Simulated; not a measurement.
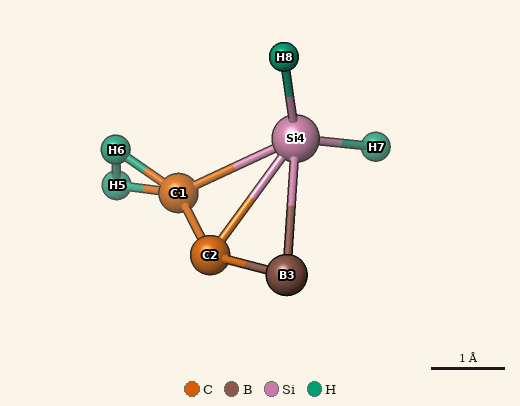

Starting structure of C₂H₄BSi (charge +1). The picture is a ball-and-stick view, seen at a tilt.



Level of theory: RKS PBE-D4/def2-SVP.

Input
```yaml
crystal:
  periodic: [false, false, false]
  atoms:
    - {symbol: C, position_ang: [0.368377, 0.650402, -1.160898]}
    - {symbol: C, position_ang: [-0.035528, 1.076973, -0.002126]}
    - {symbol: B, position_ang: [-0.455130, 0.661051, 1.287823]}
    - {symbol: Si, position_ang: [0.088658, -0.934752, -0.170188]}
    - {symbol: H, position_ang: [0.671943, 1.079262, -2.106970]}
    - {symbol: H, position_ang: [1.262842, 0.772939, -1.716341]}
    - {symbol: H, position_ang: [-1.130775, -1.669376, -0.534913]}
    - {symbol: H, position_ang: [1.322745, -1.586817, 0.289779]}
basis:
  gaussian: {orbitals: def2-SVP}
total_charge: 1
hamiltonian: {xc: pbe, dispersion: d4}
relax: {f_tol: 0.03, max_steps: 250}
```

Command:
```bash
dft run in.yaml --threads 2 --pin off --events-out ev --progress --plain --max-ram 4352MiB
```

> What does the optimiser find from here?

After 26 accepted moves (28 points after the start) the energy has fallen by 6.221 eV. Largest force component: 7.7 eV/Å at the start, 0.022 eV/Å at the end. The line search rejected the trial steps at points 25, 26 of the run, counted from 0. The forces were under the threshold at step 24 (counted from 0), but the run went on from there. The largest move after the best rigid fit is that of H6, 2.20 Å. Largest moves by element: H 2.20 Å, B 1.97 Å, C 1.40 Å, Si 1.36 Å. Near-neighbour distances that change, for instance: C1–Si4 1.890 → 4.608 Å, C2–Si4 2.023 → 3.284 Å, H5–H6 0.772 → 1.892 Å, B3–Si4 2.229 → 1.888 Å. Bonds break, among them: C1–Si4 (1.89 → 4.61 Å). Among the angles between lasting bonds that change: C2–B3–Si4 62.8° → 179.9°, H5–C1–H6 42.2° → 116.8°, C1–C2–B3 143.8° → 179.9°.

The structure at the end:

```xyz
8

C     0.7751    1.8745   -1.7111
C     0.4770    0.7885   -1.0156
B     0.1621   -0.3574   -0.2834
Si   -0.2638   -1.9051    0.7110
H     0.9885    1.8272   -2.8003
H     0.8232    2.8771   -1.2350
H    -1.6815   -2.3483    0.8566
H     0.8125   -2.7067    1.3640
```

The end point in the same view:

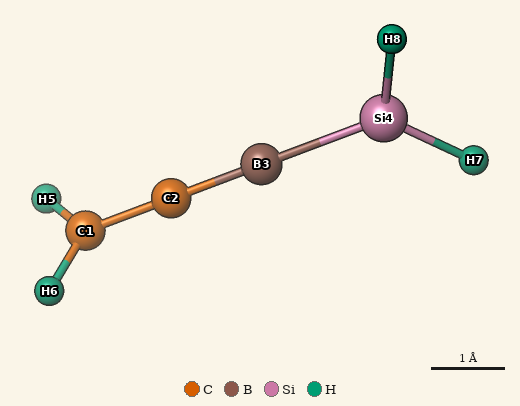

Timing: the run behind this (8 atoms in its input) took 27 s of wall time on 2 threads of Intel Xeon Platinum 8488C. The host was shared, so the time is rough. The program was a development build.
